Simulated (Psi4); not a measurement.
# quartet C2H3O2: levels of theory compared

Wanted: a comparison of 3 runs (UB3LYP/6-31G*, UHSE06/aug-cc-pVDZ) of quartet C2H3O2. 

The results are computed with Psi4 1.11.

## 1. The structure to begin with

C2H3O2 has 7 atoms, charge 0, and is taken as a quartet. As SMILES of the parent species, `CC([O])=O`. The shape is that of a PBE0-D4/def2-TZVP optimisation. That shape belongs to the parent species and isn't relaxed for this state.

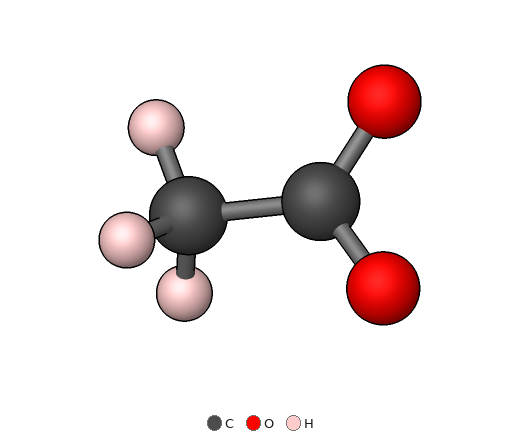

The structure, seen from a chosen angle (carbon dark grey, oxygen red, hydrogen pink).

## 2. A single-point energy at UB3LYP/6-31G(d) (spherical functions) (run 1)

File run.py:

```python
import psi4

psi4.set_memory(1600000000)
psi4.set_num_threads(1)
psi4.set_output_file('output.dat', False)

m = psi4.geometry("""
0 4
C     -0.205800     0.612400    -0.181600
C      0.251400    -0.748200     0.190400
O      1.053300    -0.992800     1.119400
O     -0.108400    -1.799900    -0.380000
H     -0.923800     0.559300    -0.999400
H     -0.661900     1.090200     0.687400
H      0.656400     1.210900    -0.481900
units angstrom
symmetry c1
no_reorient
no_com
""")

options = {'basis': '6-31G*', 'reference': 'uks', 'puream': True, 'e_convergence': 1e-09, 'd_convergence': 1e-08, 'scf_type': 'pk', 'dft_radial_points': 99, 'dft_spherical_points': 590, 'maxiter': 200}
psi4.set_options(options)

e_tot, wfn = psi4.energy("b3lyp", return_wfn=True)
print(f'total energy {e_tot:.8f} hartree = {e_tot * 27.211386:.5f} eV')
```

On the command line:

```sh
$ python run.py
```

output.dat:

```text
Psi4 1.11 release

   => Loading Basis Set <=

    Name: 6-31G*
    Role: ORBITAL
    Keyword: BASIS

         ---------------------------------------------------------
                                   SCF
                              UKS Reference
                        1 Threads,   1525 MiB Core
         ---------------------------------------------------------

  ==> Geometry <==

    Molecular point group: c1
    Full point group: C1

    Geometry (in Angstrom), charge = 0, multiplicity = 4:

[... 144 lines left out ...]
   @UKS iter   1:  -228.03190496197058   -1.46657e-01   9.00734e-03 DIIS/ADIIS
[... 4 lines left out ...]
   @UKS iter   6:  -228.19459904878298   -2.65539e-04   6.24137e-05 DIIS
[... 4 lines left out ...]
   @UKS iter  11:  -228.19470832912674   -5.74720e-05   1.71747e-05 DIIS
[... 4 lines left out ...]
   @UKS iter  16:  -228.19471119318180    5.57724e-07   4.15470e-06 DIIS
[... 4 lines left out ...]
   @UKS iter  21:  -228.19471123347637   -9.94760e-13   3.67270e-09 DIIS
[... 12 lines left out ...]
   @S   Expected:                1.500000000E+00
[... 50 lines left out ...]
    One-Electron Energy =                -535.9349916692794977
[... 4 lines left out ...]
    Total Energy =                       -228.1947112334763688
[... 1 line left out ...]
  UHF NO Occupations:
  HONO-2 :   15  A 1.0000000
  HONO-1 :   16  A 1.0000000
  HONO-0 :   17  A 1.0000000
  LUNO+0 :   18  A 0.0022119
  LUNO+1 :   19  A 0.0014740
  LUNO+2 :   20  A 0.0009851
  LUNO+3 :   21  A 0.0004355

Computation Completed

Properties will be evaluated at   0.000000,   0.000000,   0.000000 [a0]

Properties computed using the SCF density matrix

 Multipole Moments:

 ------------------------------------------------------------------------------------
     Multipole            Electronic (a.u.)      Nuclear  (a.u.)        Total (a.u.)
 ------------------------------------------------------------------------------------

 L = 1.  Multiply by 2.5417464519 to convert [e a0] to [Debye]
 Dipole X            :        -13.2100716           13.0457243           -0.1643473
 Dipole Y            :         38.6753353          -38.3538814            0.3214538
 Dipole Z            :         -9.9313082            9.7776319           -0.1536762
 Magnitude           :                                                    0.3923761

 ------------------------------------------------------------------------------------

	total time  =         27 seconds =       0.45 minutes
```

On the terminal:

```text
total energy -228.19471123 hartree = -6209.49437 eV
```

Run time: 29 s. Hardware: 1 thread of Intel Xeon Platinum 8223CL at 3.00GHz (Skylake/Cascade Lake), shared host; peak memory 0.89 GiB.

## 3. Energy and forces at UB3LYP/6-31G(d) (Cartesian functions) (run 2)

File c2h3o2.xyz:

```xyz
7
C2H3O2
C     -0.205800     0.612400    -0.181600
C      0.251400    -0.748200     0.190400
O      1.053300    -0.992800     1.119400
O     -0.108400    -1.799900    -0.380000
H     -0.923800     0.559300    -0.999400
H     -0.661900     1.090200     0.687400
H      0.656400     1.210900    -0.481900
```

File c2h3o2.py:

```python
import psi4

psi4.set_memory(1600000000)
psi4.set_num_threads(1)
psi4.core.set_output_file('c2h3o2.out', False)

with open('c2h3o2.xyz') as f:
    atoms = ''.join(f.readlines()[2:])
geom = psi4.geometry('0 4\n' + atoms + 'symmetry c1')

options = {'basis': '6-31G*', 'reference': 'uks', 'puream': False, 'e_convergence': 1e-09, 'd_convergence': 1e-08, 'scf_type': 'pk', 'dft_radial_points': 99, 'dft_spherical_points': 590, 'maxiter': 200}
psi4.set_options(options)

E, wfn = psi4.gradient("b3lyp", return_wfn=True)
psi4.oeprop(wfn, "MULLIKEN_CHARGES", "WIBERG_LOWDIN_INDICES", "MAYER_INDICES")
print('gradient / Eh bohr^-1')
print(E.np.round(6))
print(f'energy = {wfn.energy():.10f} Eh')
```

On the command line:

```sh
$ python c2h3o2.py
```

c2h3o2.out, shortened:

```text
[...]
   @UKS iter   5:  -228.19811806968437   -9.67371e-03   3.81282e-04 DIIS/ADIIS
[...]
   @UKS iter  20:  -228.19850708535861   -3.49871e-11   2.21748e-08 DIIS
[...]
   @S^2 Observed:                3.761450754E+00
[...]
```

On the terminal:

```text
gradient / Eh bohr^-1
[[-0.008658  0.012065 -0.007266]
 [ 0.072204 -0.172717  0.061685]
 [-0.091659  0.056618 -0.102106]
 [ 0.02078   0.12757   0.041993]
 [ 0.00255  -0.002061  0.002484]
 [ 0.006503 -0.009848 -0.002169]
 [-0.001725 -0.01162   0.005375]]
energy = -228.1985070854 Eh
```

Run time: 35 s. Hardware: 1 thread of Intel Xeon Platinum 8223CL at 3.00GHz (Skylake/Cascade Lake), shared host; peak memory 0.93 GiB.

## 4. Energy and forces at UHSE06/aug-cc-pVDZ (run 3)

File input.inp:

```
memory 1.6 GB

molecule geom {
  0 4
  C
  C 1 R2
  O 2 R3 1 A3
  O 2 R4 3 A4 1 D4
  H 1 R5 2 A5 4 D5
  H 1 R6 5 A6 2 D6
  H 1 R7 5 A7 6 D7

  R2 = 1.482784
  R3 = 1.251365
  A3 = 124.27738
  R4 = 1.249354
  A4 = 111.03564
  D4 = 179.88659
  R5 = 1.08956
  A5 = 110.29019
  D5 = 1.88838
  R6 = 1.09155
  A6 = 110.0919
  D6 = -120.71301
  R7 = 1.091683
  A7 = 109.91993
  D7 = -118.85219
  symmetry c1
}

set basis aug-cc-pVDZ
set reference uks
set puream true
set e_convergence 1e-09
set d_convergence 1e-08
set scf_type pk
set dft_radial_points 99
set dft_spherical_points 590
set maxiter 200

result, w = gradient('hse06', return_wfn=True)
oeprop(w, 'MAYER_INDICES', 'WIBERG_LOWDIN_INDICES', 'LOWDIN_CHARGES')
```

On the command line:

```sh
$ psi4 input.inp input.out -n 1
```

input.out, shortened:

```text
[...]
   @UKS iter   1:  -227.73756221086387   -1.31572e-01   6.00333e-03 DIIS/ADIIS
[...]
   @UKS iter  21:  -228.00159171939384   -2.83023e-10   1.66528e-08 DIIS
[...]
   @S^2 Observed:                3.767256411E+00
[...]
```

Run time: 3 min. Hardware: 1 thread of Intel Xeon Platinum 8223CL at 3.00GHz (Skylake/Cascade Lake), shared host; peak memory 0.93 GiB.

## 5. Overview of the runs

```csv
run,level,task,Cartesian functions,energy (Eh),dipole moment (D),HOMO energy (eV),⟨S²⟩,wall time
1,UB3LYP/6-31G* (spherical functions),energy,no,-228.194711,1.00,-2.84,3.761,29 s
2,UB3LYP/6-31G* (Cartesian functions),gradient,yes,-228.198507,1.00,-2.85,3.761,35 s
3,UHSE06/aug-cc-pVDZ,gradient,no,-228.001592,1.08,-3.07,3.767,3 min
```

## 6. What came out

| quantity | value |
| --- | --- |
| run 3: total energy | -228.00159 Eh |
| run 3: dipole moment | 1.08 D |
| run 3: HOMO energy (highest over α and β) | -3.07 eV |
| run 3: ⟨S²⟩ | 3.767 |
| run 3: largest force on an atom | 9.914 eV/Å |

**Reading.** The dipole moment runs from 1.00 D (UB3LYP/6-31G*) to 1.08 D (UHSE06/aug-cc-pVDZ). Basis or surroundings differ between these two runs. Totals of different functionals can't be ranked against each other. All runs together took 4 min, the longest 3 min.
